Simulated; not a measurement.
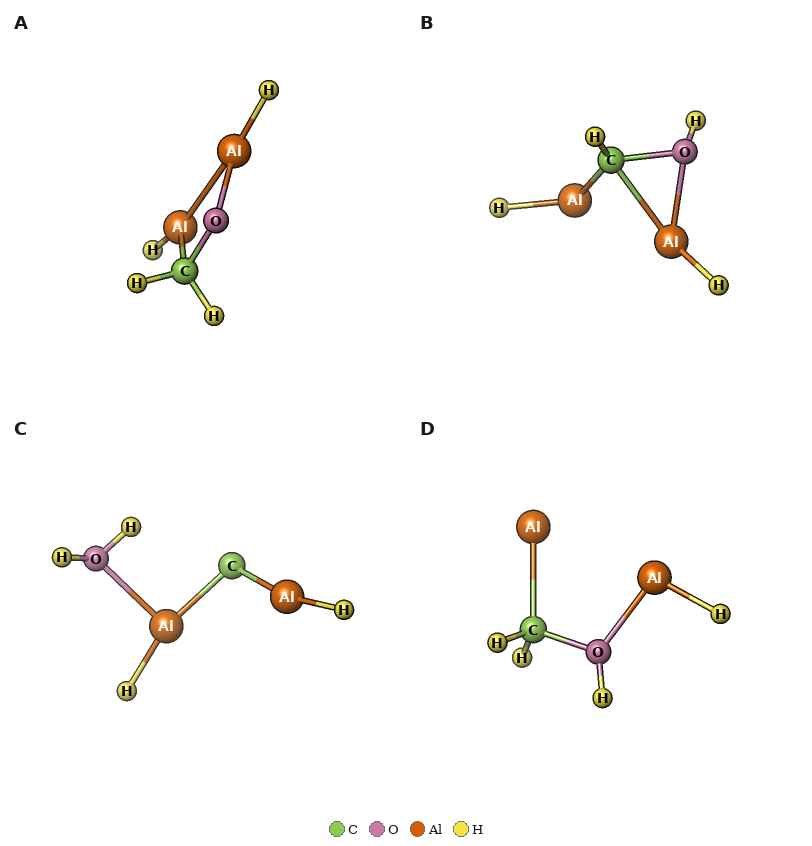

4 stationary structures of one formula. Geometries: PBE0-D4/def2-TZVP. Electronic energies: B3LYP-D4/def2-TZVPP, without zero-point energy. No frequency run is at hand to confirm each as a minimum. Each is one conformer, not always the lowest.

Which structure is the most stable?

A is lowest (Cs); D lies 32.0 kcal/mol above it (Cs), B lies 40.5 kcal/mol above it (C1), C lies 55.7 kcal/mol above it (C1).

Time and hardware: 4 timed runs behind this (B3LYP-D4/def2-TZVPP; inputs of 8 atoms) needed 3.2 to 3.3 s of wall time each, on 2 threads of Arm Neoverse V2. The hosts were shared with other jobs. The program was a development build.
